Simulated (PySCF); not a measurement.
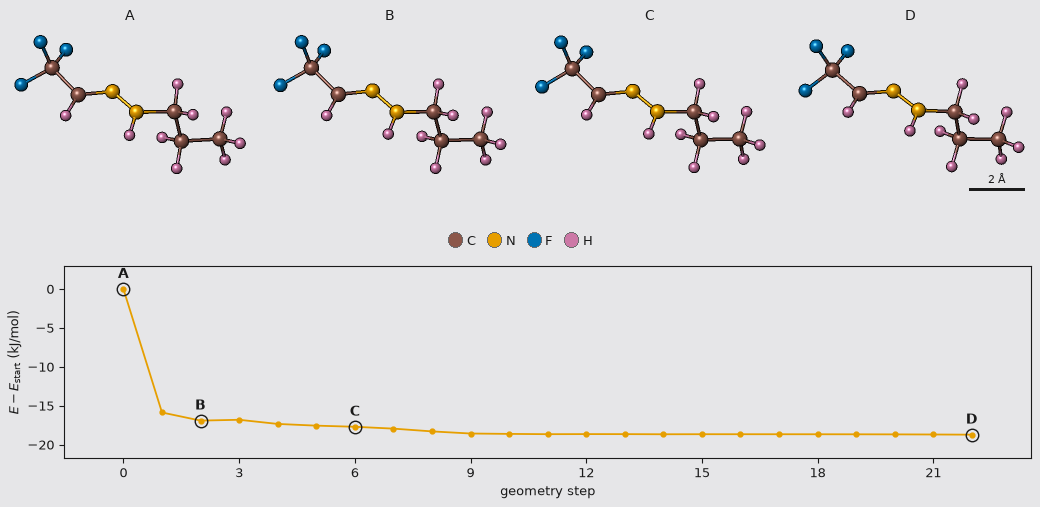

Frames of a relaxation of C$_{5}$H$_{9}$F$_{3}$N$_{2}$, marked on the history of the run. A ball-and-stick model, seen from a free direction.

The start comes from GFN2-xTB. Its atoms were then displaced at random by about 0.01 Å.

Level of theory: PBE0-D3(BJ)/def2-SVP geometry optimisation, gas phase in PySCF. 

### Describe the path.

Over 22 geometry steps the energy falls by 18.7 kJ/mol. The largest move after the best rigid fit is that of an F atom, 0.30 Å. By element the largest moves are F 0.30 Å, H 0.26 Å, N 0.14 Å, C 0.13 Å. Near-neighbour distances that change, for instance: N–N 1.265 → 1.310 Å, C–N 1.485 → 1.442 Å, C–H 1.065 → 1.103 Å, C–C 1.490 → 1.520 Å. Bond angles that change, for instance: N–N–H 122.7° → 118.9°, C–N–H 114.7° → 118.1°, H–C–H 110.1° → 106.9°. From step 0 to 2: an F atom moves most (0.10 Å), energy −16.9 kJ/mol. From step 2 to 6: F atoms move most (0.11 Å), energy −0.79 kJ/mol. From step 6 to 22: an F atom moves most (0.26 Å), energy −1.01 kJ/mol.

```csv
step,"E − E(0), kJ/mol"
0,0.00
1,-15.86
2,-16.90
3,-16.79
4,-17.33
5,-17.55
6,-17.69
7,-17.93
8,-18.28
9,-18.56
10,-18.61
11,-18.64
12,-18.63
13,-18.64
14,-18.65
15,-18.65
16,-18.65
17,-18.65
18,-18.65
19,-18.66
20,-18.67
21,-18.68
22,-18.71
```

Timing: the PBE0-D3(BJ)/def2-SVP geometry optimisation behind this (19 atoms in its input) needed 3.3 min on one thread of AMD EPYC 9R45, with a peak memory of 0.79 GiB. The host was shared with other jobs.
